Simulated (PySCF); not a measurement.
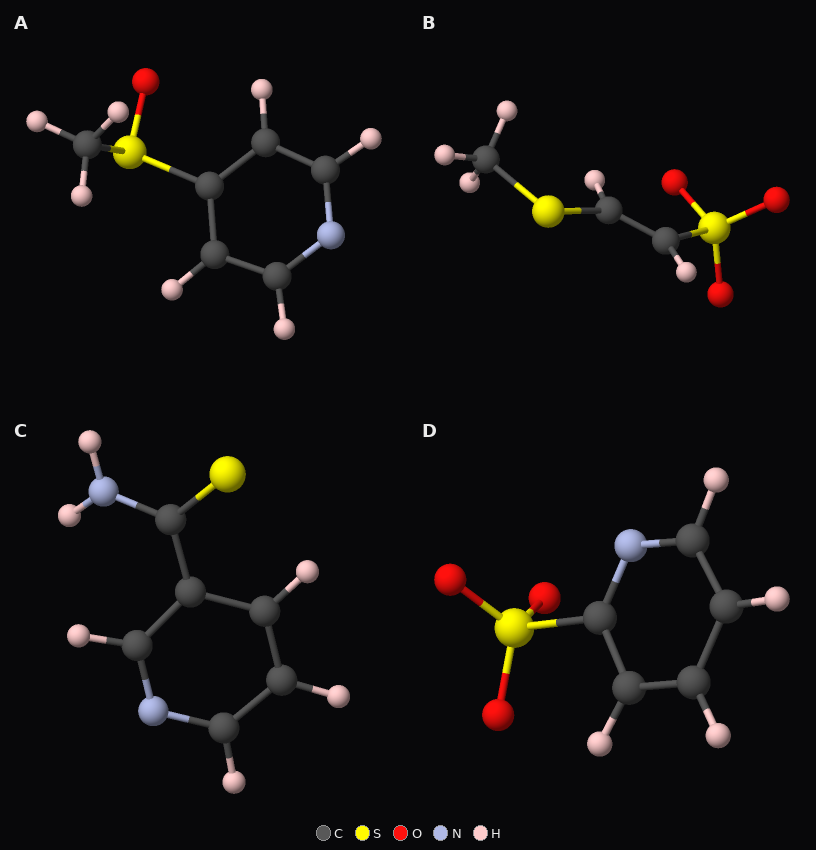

(Drawn from a calculation with PySCF.)

```xyz
14
charge -1, multiplicity 1
O     2.7083   -1.0192   -1.3319
S     2.4185   -0.3156   -0.0889
O     2.7929   -1.0260    1.1274
O     2.8269    1.0898   -0.0993
C     0.5914   -0.2203   -0.0245
C     0.0189    1.0433    0.0020
C    -1.3585    1.1527    0.0517
C    -2.1110   -0.0147    0.0730
C    -1.4369   -1.2252    0.0444
N    -0.1182   -1.3315   -0.0034
H     0.6839    1.8914   -0.0175
H    -1.8441    2.1213    0.0736
H    -3.1916    0.0169    0.1109
H    -1.9813   -2.1635    0.0603
```

Which panel shows the molecule in this file?

Answer. D. The file holds C5H4NO3S(-), `O=S(=O)([O-])c1ccccn1`.

Cost: 4 timed runs behind this (inputs of 13 to 16 atoms) needed 50 s to 1.8 min of wall time each, on one thread (processor not recorded).
